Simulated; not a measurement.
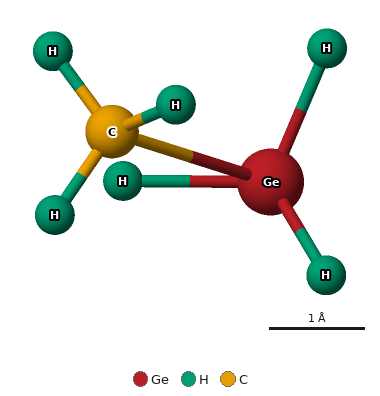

**Figure 1.** The input geometry (ball-and-stick view, seen at a tilt). Sticks mark near contacts. Bond lengths as drawn: C–Ge 2.38 Å, C–H 1.09 to 1.10 Å and Ge–H 1.55 Å.

**CH₆Ge: molecular dynamics (part 1 of 4)**

- system: CH₆Ge
- method: RKS B3LYP-D4/def2-SVP

It belongs to a series of runs on one base structure; here: dynamics from the highest image of the converged band.

The input
```yaml
crystal:
  periodic: [false, false, false]
  atoms:
    - { symbol: Ge, position_ang: [-0.366785, -0.053812, 0.409286] }
    - { symbol: H, position_ang: [0.73903, -0.224608, 1.486592] }
    - { symbol: C, position_ang: [2.011603, 0.000416, 0.412736] }
    - { symbol: H, position_ang: [2.43819, -0.972908, 0.682537] }
    - { symbol: H, position_ang: [2.152293, 0.217057, -0.651144] }
    - { symbol: H, position_ang: [2.405272, 0.809884, 1.038958] }
    - { symbol: H, position_ang: [-0.326024, 1.347759, -0.249145] }
    - { symbol: H, position_ang: [-0.26338, -1.123788, -0.706021] }
basis:
  gaussian: { orbitals: def2-SVP }
hamiltonian:
  xc: b3lyp
  dispersion: d4
md:
  timestep: 0.5
  n_steps: 200
  ensemble: nve
  temperature: 300.0
  initial_velocities: maxwell_boltzmann
  seed: 3140
```

Launch command:
```bash
dft run input.yaml --threads 1 --pin off --max-ram 2048MiB --backend cpu --events-out ev --progress --plain --runs-dir out
```

The program's output
```
Engine: dft, aarch64-unknown-linux-gnu
Functional definition: B3LYP
  parameter a0 = 0.2
  parameter ax = 0.72
  parameter ac = 0.81
  exchange = (1 - a0 - ax)*slater_x + ax*b88_x + a0*exact_x
  correlation = (1 - ac)*vwn_rpa_c + ac*lyp_c
840 factors; integrals over basis functions are off by at most 3.5e-4 eV
mean field evaluation 1: about -57636.9128 eV, gradient 5.1e1 eV
mean field evaluation 2: about -57622.8324 eV, gradient 7.7e1 eV
mean field evaluation 4: about -57643.7298 eV, gradient 5.1e0 eV
mean field evaluation 8: about -57643.8486 eV, gradient 8.1e-2 eV
mean field -57643.84864195 eV, -2118.3723651877 hartree, gradient 4.0e-5 eV, S^2 0.000000; 0 other end points of the search recorded, 0 dependent functions left out
the calculation of the forces begins
reference -57643.84886889 eV, -2118.3723735275 hartree; 22, 22 occupied and 54, 54 virtual orbitals, 840 factors
md step     0: t =     0.00 fs  T =   300.0 K  F+E_penalty+E_count = -57644.02361444 eV  E_kin = 0.232668 eV  conserved = -57643.79094645 eV  (23 SCF iters)
these checks for a lower state are left out or cut short: starts, cluster_reference, orbital_swaps, neighbouring_geometries, increment
840 factors; integrals over basis functions are off by at most 3.6e-4 eV
mean field evaluation 16: about -57643.8380 eV, gradient 1.5e-3 eV
mean field -57643.84269527 eV, -2118.3721466513 hartree, gradient 2.8e-5 eV, S^2 0.000000; 0 other end points of the search recorded, 0 dependent functions left out
the calculation of the forces begins
reference -57643.84292210 eV, -2118.3721549871 hartree; 22, 22 occupied and 54, 54 virtual orbitals, 840 factors
md step     1: t =     0.50 fs  T =   292.2 K  F+E_penalty+E_count = -57644.01747147 eV  E_kin = 0.226627 eV  conserved = -57643.79084411 eV  (25 SCF iters)
[... from here on the SCF iterations and repeated set-up lines of each step are left out, up to the last step ...]
md step     2: t =     1.00 fs  T =   271.0 K  F+E_penalty+E_count = -57644.00073930 eV  E_kin = 0.210208 eV  conserved = -57643.79053117 eV  (25 SCF iters)
md step     3: t =     1.50 fs  T =   242.7 K  F+E_penalty+E_count = -57643.97837865 eV  E_kin = 0.188266 eV  conserved = -57643.79011241 eV  (25 SCF iters)
md step     4: t =     2.00 fs  T =   215.6 K  F+E_penalty+E_count = -57643.95696824 eV  E_kin = 0.167229 eV  conserved = -57643.78973944 eV  (25 SCF iters)
md step     5: t =     2.50 fs  T =   197.0 K  F+E_penalty+E_count = -57643.94234387 eV  E_kin = 0.152792 eV  conserved = -57643.78955172 eV  (22 SCF iters)
md step     6: t =     3.00 fs  T =   190.6 K  F+E_penalty+E_count = -57643.93745147 eV  E_kin = 0.147840 eV  conserved = -57643.78961160 eV  (22 SCF iters)
md step     7: t =     3.50 fs  T =   195.3 K  F+E_penalty+E_count = -57643.94138228 eV  E_kin = 0.151505 eV  conserved = -57643.78987743 eV  (25 SCF iters)
md step     8: t =     4.00 fs  T =   206.0 K  F+E_penalty+E_count = -57643.94999439 eV  E_kin = 0.159761 eV  conserved = -57643.79023325 eV  (24 SCF iters)
md step     9: t =     4.50 fs  T =   215.5 K  F+E_penalty+E_count = -57643.95769329 eV  E_kin = 0.167145 eV  conserved = -57643.79054828 eV  (25 SCF iters)
md step    10: t =     5.00 fs  T =   217.6 K  F+E_penalty+E_count = -57643.95948490 eV  E_kin = 0.168761 eV  conserved = -57643.79072397 eV  (25 SCF iters)
md step    11: t =     5.50 fs  T =   208.7 K  F+E_penalty+E_count = -57643.95256385 eV  E_kin = 0.161852 eV  conserved = -57643.79071154 eV  (25 SCF iters)
md step    12: t =     6.00 fs  T =   189.0 K  F+E_penalty+E_count = -57643.93711644 eV  E_kin = 0.146603 eV  conserved = -57643.79051338 eV  (25 SCF iters)
md step    13: t =     6.50 fs  T =   162.6 K  F+E_penalty+E_count = -57643.91628233 eV  E_kin = 0.126100 eV  conserved = -57643.79018280 eV  (25 SCF iters)
md step    14: t =     7.00 fs  T =   136.0 K  F+E_penalty+E_count = -57643.89527974 eV  E_kin = 0.105459 eV  conserved = -57643.78982101 eV  (25 SCF iters)
md step    15: t =     7.50 fs  T =   116.3 K  F+E_penalty+E_count = -57643.87978385 eV  E_kin = 0.090229 eV  conserved = -57643.78955503 eV  (22 SCF iters)
md step    16: t =     8.00 fs  T =   108.9 K  F+E_penalty+E_count = -57643.87393765 eV  E_kin = 0.084447 eV  conserved = -57643.78949113 eV  (22 SCF iters)
md step    17: t =     8.50 fs  T =   114.8 K  F+E_penalty+E_count = -57643.87872095 eV  E_kin = 0.089058 eV  conserved = -57643.78966300 eV  (22 SCF iters)
md step    18: t =     9.00 fs  T =   130.8 K  F+E_penalty+E_count = -57643.89145308 eV  E_kin = 0.101445 eV  conserved = -57643.79000845 eV  (23 SCF iters)
md step    19: t =     9.50 fs  T =   150.0 K  F+E_penalty+E_count = -57643.90676264 eV  E_kin = 0.116368 eV  conserved = -57643.79039416 eV  (24 SCF iters)
md step    20: t =    10.00 fs  T =   165.0 K  F+E_penalty+E_count = -57643.91865501 eV  E_kin = 0.127984 eV  conserved = -57643.79067138 eV  (25 SCF iters)
md step    21: t =    10.50 fs  T =   170.3 K  F+E_penalty+E_count = -57643.92282664 eV  E_kin = 0.132094 eV  conserved = -57643.79073302 eV  (25 SCF iters)
md step    22: t =    11.00 fs  T =   164.8 K  F+E_penalty+E_count = -57643.91833920 eV  E_kin = 0.127789 eV  conserved = -57643.79055053 eV  (25 SCF iters)
md step    23: t =    11.50 fs  T =   152.0 K  F+E_penalty+E_count = -57643.90805852 eV  E_kin = 0.117872 eV  conserved = -57643.79018669 eV  (25 SCF iters)
md step    24: t =    12.00 fs  T =   139.1 K  F+E_penalty+E_count = -57643.89766138 eV  E_kin = 0.107882 eV  conserved = -57643.78977898 eV  (25 SCF iters)
md step    25: t =    12.50 fs  T =   134.1 K  F+E_penalty+E_count = -57643.89349185 eV  E_kin = 0.104004 eV  conserved = -57643.78948813 eV  (25 SCF iters)
md step    26: t =    13.00 fs  T =   142.7 K  F+E_penalty+E_count = -57643.90007994 eV  E_kin = 0.110655 eV  conserved = -57643.78942527 eV  (22 SCF iters)
md step    27: t =    13.50 fs  T =   166.1 K  F+E_penalty+E_count = -57643.91843302 eV  E_kin = 0.128836 eV  conserved = -57643.78959713 eV  (24 SCF iters)
md step    28: t =    14.00 fs  T =   201.1 K  F+E_penalty+E_count = -57643.94589957 eV  E_kin = 0.155987 eV  conserved = -57643.78991300 eV  (24 SCF iters)
md step    29: t =    14.50 fs  T =   241.5 K  F+E_penalty+E_count = -57643.97753018 eV  E_kin = 0.187290 eV  conserved = -57643.79024053 eV  (24 SCF iters)
md step    30: t =    15.00 fs  T =   280.6 K  F+E_penalty+E_count = -57644.00811304 eV  E_kin = 0.217645 eV  conserved = -57643.79046821 eV  (25 SCF iters)
md step    31: t =    15.50 fs  T =   313.9 K  F+E_penalty+E_count = -57644.03395301 eV  E_kin = 0.243420 eV  conserved = -57643.79053340 eV  (24 SCF iters)
md step    32: t =    16.00 fs  T =   339.7 K  F+E_penalty+E_count = -57644.05391284 eV  E_kin = 0.263491 eV  conserved = -57643.79042188 eV  (24 SCF iters)
md step    33: t =    16.50 fs  T =   360.4 K  F+E_penalty+E_count = -57644.06968086 eV  E_kin = 0.279523 eV  conserved = -57643.79015758 eV  (24 SCF iters, 3 dispersion substeps)
md step    34: t =    17.00 fs  T =   381.1 K  F+E_penalty+E_count = -57644.08539383 eV  E_kin = 0.295594 eV  conserved = -57643.78979944 eV  (25 SCF iters, 3 dispersion substeps)
md step    35: t =    17.50 fs  T =   409.1 K  F+E_penalty+E_count = -57644.10668700 eV  E_kin = 0.317250 eV  conserved = -57643.78943697 eV  (24 SCF iters, 3 dispersion substeps)
md step    36: t =    18.00 fs  T =   451.4 K  F+E_penalty+E_count = -57644.13926856 eV  E_kin = 0.350094 eV  conserved = -57643.78917408 eV  (24 SCF iters, 3 dispersion substeps)
md step    37: t =    18.50 fs  T =   513.4 K  F+E_penalty+E_count = -57644.18730324 eV  E_kin = 0.398209 eV  conserved = -57643.78909458 eV  (24 SCF iters, 3 dispersion substeps)
md step    38: t =    19.00 fs  T =   596.9 K  F+E_penalty+E_count = -57644.25213624 eV  E_kin = 0.462912 eV  conserved = -57643.78922419 eV  (24 SCF iters, 3 dispersion substeps)
md step    39: t =    19.50 fs  T =   699.4 K  F+E_penalty+E_count = -57644.33191517 eV  E_kin = 0.542399 eV  conserved = -57643.78951610 eV  (26 SCF iters, 3 dispersion substeps)
md step    40: t =    20.00 fs  T =   815.5 K  F+E_penalty+E_count = -57644.42233719 eV  E_kin = 0.632470 eV  conserved = -57643.78986750 eV  (24 SCF iters, 3 dispersion substeps)
md step    41: t =    20.50 fs  T =   938.8 K  F+E_penalty+E_count = -57644.51825489 eV  E_kin = 0.728094 eV  conserved = -57643.79016110 eV  (24 SCF iters, 3 dispersion substeps)
md step    42: t =    21.00 fs  T =  1064.0 K  F+E_penalty+E_count = -57644.61550922 eV  E_kin = 0.825200 eV  conserved = -57643.79030907 eV  (24 SCF iters, 3 dispersion substeps)
md step    43: t =    21.50 fs  T =  1188.8 K  F+E_penalty+E_count = -57644.71230565 eV  E_kin = 0.922022 eV  conserved = -57643.79028384 eV  (24 SCF iters, 3 dispersion substeps)
md step    44: t =    22.00 fs  T =  1314.5 K  F+E_penalty+E_count = -57644.80963661 eV  E_kin = 1.019504 eV  conserved = -57643.79013222 eV  (24 SCF iters, 3 dispersion substeps)
md step    45: t =    22.50 fs  T =  1444.9 K  F+E_penalty+E_count = -57644.91054033 eV  E_kin = 1.120576 eV  conserved = -57643.78996470 eV  (24 SCF iters, 3 dispersion substeps)
md step    46: t =    23.00 fs  T =  1584.0 K  F+E_penalty+E_count = -57645.01838860 eV  E_kin = 1.228477 eV  conserved = -57643.78991138 eV  (24 SCF iters, 3 dispersion substeps)
md step    47: t =    23.50 fs  T =  1734.0 K  F+E_penalty+E_count = -57645.13488002 eV  E_kin = 1.344820 eV  conserved = -57643.79006028 eV  (24 SCF iters, 3 dispersion substeps)
md step    48: t =    24.00 fs  T =  1893.2 K  F+E_penalty+E_count = -57645.25866637 eV  E_kin = 1.468252 eV  conserved = -57643.79041437 eV  (24 SCF iters, 3 dispersion substeps)
md step    49: t =    24.50 fs  T =  2055.8 K  F+E_penalty+E_count = -57645.38526729 eV  E_kin = 1.594375 eV  conserved = -57643.79089260 eV  (24 SCF iters, 3 dispersion substeps)
md step    50: t =    25.00 fs  T =  2213.7 K  F+E_penalty+E_count = -57645.50825125 eV  E_kin = 1.716873 eV  conserved = -57643.79137821 eV  (24 SCF iters, 3 dispersion substeps)
md step    51: t =    25.50 fs  T =  2358.6 K  F+E_penalty+E_count = -57645.62099247 eV  E_kin = 1.829222 eV  conserved = -57643.79177063 eV  (24 SCF iters, 3 dispersion substeps)
md step    52: t =    26.00 fs  T =  2483.6 K  F+E_penalty+E_count = -57645.71820904 eV  E_kin = 1.926195 eV  conserved = -57643.79201378 eV  (24 SCF iters, 3 dispersion substeps)
md step    53: t =    26.50 fs  T =  2584.9 K  F+E_penalty+E_count = -57645.79686245 eV  E_kin = 2.004768 eV  conserved = -57643.79209492 eV  (24 SCF iters, 3 dispersion substeps)
md step    54: t =    27.00 fs  T =  2661.8 K  F+E_penalty+E_count = -57645.85640933 eV  E_kin = 2.064383 eV  conserved = -57643.79202673 eV  (23 SCF iters, 3 dispersion substeps)
md step    55: t =    27.50 fs  T =  2716.4 K  F+E_penalty+E_count = -57645.89859777 eV  E_kin = 2.106754 eV  conserved = -57643.79184332 eV  (24 SCF iters, 3 dispersion substeps)
md step    56: t =    28.00 fs  T =  2753.2 K  F+E_penalty+E_count = -57645.92689785 eV  E_kin = 2.135294 eV  conserved = -57643.79160372 eV  (24 SCF iters, 3 dispersion substeps)
md step    57: t =    28.50 fs  T =  2777.5 K  F+E_penalty+E_count = -57645.94553636 eV  E_kin = 2.154145 eV  conserved = -57643.79139146 eV  (23 SCF iters, 3 dispersion substeps)
md step    58: t =    29.00 fs  T =  2794.0 K  F+E_penalty+E_count = -57645.95818948 eV  E_kin = 2.166898 eV  conserved = -57643.79129162 eV  (23 SCF iters, 3 dispersion substeps)
md step    59: t =    29.50 fs  T =  2804.8 K  F+E_penalty+E_count = -57645.96666408 eV  E_kin = 2.175304 eV  conserved = -57643.79135961 eV  (22 SCF iters, 3 dispersion substeps)
md step    60: t =    30.00 fs  T =  2808.9 K  F+E_penalty+E_count = -57645.97006071 eV  E_kin = 2.178468 eV  conserved = -57643.79159311 eV  (23 SCF iters, 3 dispersion substeps)
md step    61: t =    30.50 fs  T =  2801.8 K  F+E_penalty+E_count = -57645.96486327 eV  E_kin = 2.172944 eV  conserved = -57643.79191925 eV  (22 SCF iters, 3 dispersion substeps)
md step    62: t =    31.00 fs  T =  2777.2 K  F+E_penalty+E_count = -57645.94608857 eV  E_kin = 2.153867 eV  conserved = -57643.79222162 eV  (22 SCF iters, 3 dispersion substeps)
md step    63: t =    31.50 fs  T =  2729.3 K  F+E_penalty+E_count = -57645.90913302 eV  E_kin = 2.116756 eV  conserved = -57643.79237686 eV  (23 SCF iters, 3 dispersion substeps)
md step    64: t =    32.00 fs  T =  2655.4 K  F+E_penalty+E_count = -57645.85169090 eV  E_kin = 2.059387 eV  conserved = -57643.79230345 eV  (22 SCF iters, 3 dispersion substeps)
md step    65: t =    32.50 fs  T =  2556.9 K  F+E_penalty+E_count = -57645.77500688 eV  E_kin = 1.983007 eV  conserved = -57643.79199998 eV  (23 SCF iters, 3 dispersion substeps)
md step    66: t =    33.00 fs  T =  2439.9 K  F+E_penalty+E_count = -57645.68387091 eV  E_kin = 1.892312 eV  conserved = -57643.79155856 eV  (22 SCF iters, 3 dispersion substeps)
md step    67: t =    33.50 fs  T =  2313.2 K  F+E_penalty+E_count = -57645.58516437 eV  E_kin = 1.794025 eV  conserved = -57643.79113933 eV  (23 SCF iters, 3 dispersion substeps)
md step    68: t =    34.00 fs  T =  2184.9 K  F+E_penalty+E_count = -57645.48540151 eV  E_kin = 1.694507 eV  conserved = -57643.79089451 eV  (22 SCF iters, 3 dispersion substeps)
md step    69: t =    34.50 fs  T =  2059.8 K  F+E_penalty+E_count = -57645.38839861 eV  E_kin = 1.597511 eV  conserved = -57643.79088755 eV  (23 SCF iters, 3 dispersion substeps)
md step    70: t =    35.00 fs  T =  1938.2 K  F+E_penalty+E_count = -57645.29428883 eV  E_kin = 1.503226 eV  conserved = -57643.79106254 eV  (22 SCF iters, 3 dispersion substeps)
md step    71: t =    35.50 fs  T =  1816.8 K  F+E_penalty+E_count = -57645.20033660 eV  E_kin = 1.409048 eV  conserved = -57643.79128859 eV  (23 SCF iters, 3 dispersion substeps)
md step    72: t =    36.00 fs  T =  1691.0 K  F+E_penalty+E_count = -57645.10292407 eV  E_kin = 1.311489 eV  conserved = -57643.79143539 eV  (23 SCF iters, 3 dispersion substeps)
md step    73: t =    36.50 fs  T =  1557.8 K  F+E_penalty+E_count = -57644.99958256 eV  E_kin = 1.208156 eV  conserved = -57643.79142641 eV  (23 SCF iters, 3 dispersion substeps)
md step    74: t =    37.00 fs  T =  1417.1 K  F+E_penalty+E_count = -57644.89026657 eV  E_kin = 1.099025 eV  conserved = -57643.79124206 eV  (23 SCF iters, 3 dispersion substeps)
md step    75: t =    37.50 fs  T =  1272.4 K  F+E_penalty+E_count = -57644.77774106 eV  E_kin = 0.986839 eV  conserved = -57643.79090183 eV  (23 SCF iters, 3 dispersion substeps)
md step    76: t =    38.00 fs  T =  1130.6 K  F+E_penalty+E_count = -57644.66731436 eV  E_kin = 0.876865 eV  conserved = -57643.79044982 eV  (22 SCF iters, 3 dispersion substeps)
md step    77: t =    38.50 fs  T =  1000.8 K  F+E_penalty+E_count = -57644.56613904 eV  E_kin = 0.776189 eV  conserved = -57643.78994977 eV  (23 SCF iters, 3 dispersion substeps)
md step    78: t =    39.00 fs  T =   893.1 K  F+E_penalty+E_count = -57644.48217435 eV  E_kin = 0.692691 eV  conserved = -57643.78948333 eV  (23 SCF iters, 3 dispersion substeps)
md step    79: t =    39.50 fs  T =   817.1 K  F+E_penalty+E_count = -57644.42287809 eV  E_kin = 0.633741 eV  conserved = -57643.78913720 eV  (23 SCF iters, 3 dispersion substeps)
md step    80: t =    40.00 fs  T =   779.9 K  F+E_penalty+E_count = -57644.39384729 eV  E_kin = 0.604871 eV  conserved = -57643.78897658 eV  (23 SCF iters, 3 dispersion substeps)
md step    81: t =    40.50 fs  T =   785.0 K  F+E_penalty+E_count = -57644.39780400 eV  E_kin = 0.608784 eV  conserved = -57643.78901977 eV  (24 SCF iters, 3 dispersion substeps)
md step    82: t =    41.00 fs  T =   831.8 K  F+E_penalty+E_count = -57644.43430931 eV  E_kin = 0.645080 eV  conserved = -57643.78922963 eV  (23 SCF iters, 3 dispersion substeps)
md step    83: t =    41.50 fs  T =   916.5 K  F+E_penalty+E_count = -57644.50032713 eV  E_kin = 0.710797 eV  conserved = -57643.78952971 eV  (23 SCF iters, 3 dispersion substeps)
md step    84: t =    42.00 fs  T =  1033.5 K  F+E_penalty+E_count = -57644.59139033 eV  E_kin = 0.801553 eV  conserved = -57643.78983699 eV  (22 SCF iters, 3 dispersion substeps)
md step    85: t =    42.50 fs  T =  1176.9 K  F+E_penalty+E_count = -57644.70287350 eV  E_kin = 0.912778 eV  conserved = -57643.79009551 eV  (22 SCF iters, 3 dispersion substeps)
md step    86: t =    43.00 fs  T =  1341.7 K  F+E_penalty+E_count = -57644.83085268 eV  E_kin = 1.040552 eV  conserved = -57643.79030020 eV  (23 SCF iters, 3 dispersion substeps)
md step    87: t =    43.50 fs  T =  1523.6 K  F+E_penalty+E_count = -57644.97217949 eV  E_kin = 1.181675 eV  conserved = -57643.79050425 eV  (22 SCF iters, 3 dispersion substeps)
md step    88: t =    44.00 fs  T =  1718.6 K  F+E_penalty+E_count = -57645.12367199 eV  E_kin = 1.332873 eV  conserved = -57643.79079866 eV  (23 SCF iters, 3 dispersion substeps)
md step    89: t =    44.50 fs  T =  1920.5 K  F+E_penalty+E_count = -57645.28075658 eV  E_kin = 1.489498 eV  conserved = -57643.79125841 eV  (22 SCF iters, 3 dispersion substeps)
md step    90: t =    45.00 fs  T =  2120.4 K  F+E_penalty+E_count = -57645.43636235 eV  E_kin = 1.644480 eV  conserved = -57643.79188238 eV  (22 SCF iters, 3 dispersion substeps)
md step    91: t =    45.50 fs  T =  2305.9 K  F+E_penalty+E_count = -57645.58095238 eV  E_kin = 1.788380 eV  conserved = -57643.79257226 eV  (22 SCF iters, 3 dispersion substeps)
md step    92: t =    46.00 fs  T =  2463.8 K  F+E_penalty+E_count = -57645.70399189 eV  E_kin = 1.910818 eV  conserved = -57643.79317405 eV  (21 SCF iters, 3 dispersion substeps)
md step    93: t =    46.50 fs  T =  2582.3 K  F+E_penalty+E_count = -57645.79624634 eV  E_kin = 2.002691 eV  conserved = -57643.79355533 eV  (22 SCF iters, 3 dispersion substeps)
md step    94: t =    47.00 fs  T =  2653.8 K  F+E_penalty+E_count = -57645.85181338 eV  E_kin = 2.058162 eV  conserved = -57643.79365136 eV  (22 SCF iters, 3 dispersion substeps)
md step    95: t =    47.50 fs  T =  2676.3 K  F+E_penalty+E_count = -57645.86912888 eV  E_kin = 2.075651 eV  conserved = -57643.79347824 eV  (22 SCF iters, 3 dispersion substeps)
md step    96: t =    48.00 fs  T =  2653.2 K  F+E_penalty+E_count = -57645.85083029 eV  E_kin = 2.057739 eV  conserved = -57643.79309139 eV  (22 SCF iters, 3 dispersion substeps)
md step    97: t =    48.50 fs  T =  2592.1 K  F+E_penalty+E_count = -57645.80292312 eV  E_kin = 2.010356 eV  conserved = -57643.79256706 eV  (22 SCF iters, 3 dispersion substeps)
md step    98: t =    49.00 fs  T =  2503.5 K  F+E_penalty+E_count = -57645.73360558 eV  E_kin = 1.941619 eV  conserved = -57643.79198639 eV  (22 SCF iters, 3 dispersion substeps)
md step    99: t =    49.50 fs  T =  2398.9 K  F+E_penalty+E_count = -57645.65194970 eV  E_kin = 1.860511 eV  conserved = -57643.79143892 eV  (22 SCF iters, 3 dispersion substeps)
md step   100: t =    50.00 fs  T =  2289.3 K  F+E_penalty+E_count = -57645.56647659 eV  E_kin = 1.775462 eV  conserved = -57643.79101456 eV  (24 SCF iters, 3 dispersion substeps)
md step   101: t =    50.50 fs  T =  2182.9 K  F+E_penalty+E_count = -57645.48374742 eV  E_kin = 1.692964 eV  conserved = -57643.79078293 eV  (24 SCF iters, 3 dispersion substeps)
md step   102: t =    51.00 fs  T =  2084.3 K  F+E_penalty+E_count = -57645.40728717 eV  E_kin = 1.616521 eV  conserved = -57643.79076664 eV  (23 SCF iters, 3 dispersion substeps)
```

Cost: a run of the B3LYP-D4/def2-SVP dynamics calculation behind this (8 atoms in its input) needed 7.9 min of wall time on one thread of Arm Neoverse V2, with a peak memory of 0.14 GiB. The host was shared, so the time is rough. The program was a development build.
